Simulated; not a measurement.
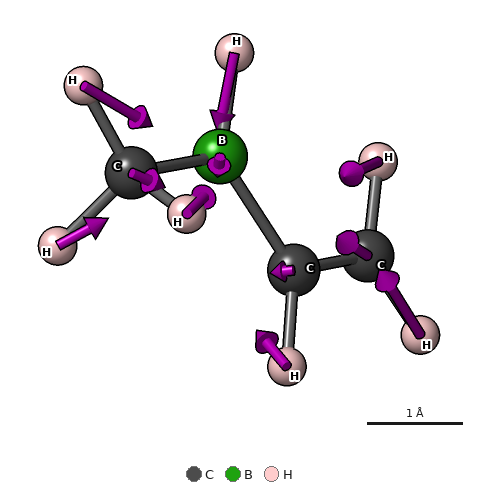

A relaxation of C3H7B. The starting structure is drawn; purple arrows show the displacements, 30 times their true length. The two geometries are superimposed by the best rigid fit.

The picture is a ball-and-stick view, seen from a free direction.

The start comes from PBE-D4/def2-SVP.

Computed with an electronic-structure code, RKS PBE0-D4/def2-TZVP.

Input file:
```yaml
crystal:
  periodic: [false, false, false]
  atoms:
    - {symbol: C, position_ang: [-1.830838, 0.397165, 0.982751]}
    - {symbol: C, position_ang: [-0.946838, -0.117384, 0.093366]}
    - {symbol: B, position_ang: [0.564247, 0.246635, 0.143558]}
    - {symbol: C, position_ang: [1.602540, -0.372635, -0.857386]}
    - {symbol: H, position_ang: [-2.907346, 0.148742, 0.977814]}
    - {symbol: H, position_ang: [-1.495013, 1.100269, 1.765676]}
    - {symbol: H, position_ang: [-1.340365, -0.818191, -0.669228]}
    - {symbol: H, position_ang: [0.909582, 1.042171, 1.008468]}
    - {symbol: H, position_ang: [1.289601, -0.153761, -1.904321]}
    - {symbol: H, position_ang: [2.651572, -0.045526, -0.729293]}
    - {symbol: H, position_ang: [1.568259, -1.484486, -0.790906]}
basis:
  gaussian: {orbitals: def2-TZVP}
hamiltonian: {xc: pbe0, dispersion: d4}
relax: {f_tol: 0.005, max_steps: 150}
```

**Which element moves most?**

Hydrogen: up to 0.039 Å, against 0.023 Å for carbon.

**What did the optimiser do to the structure, and how much energy did it gain?**

The energy falls by 0.049 eV in 4 accepted moves (5 points after the start). The largest force component goes from 0.59 to 0.004 eV/Å. The line search rejected the trial step at point 4 of the run, counted from 0. The largest move after the best rigid fit is that of H5, 0.039 Å. Largest moves by element: H 0.039 Å, C 0.023 Å, B 0.011 Å. Near-neighbour distances that change, for instance: B3–H8 1.225 → 1.203 Å, C1–C2 1.355 → 1.337 Å, C1–H5 1.105 → 1.087 Å, C2–H7 1.108 → 1.091 Å.

The PBE0-D4/def2-TZVP relaxation behind this (11 atoms in its input) needed 17 s of wall time on 2 threads (processor not recorded). The program was a development build.
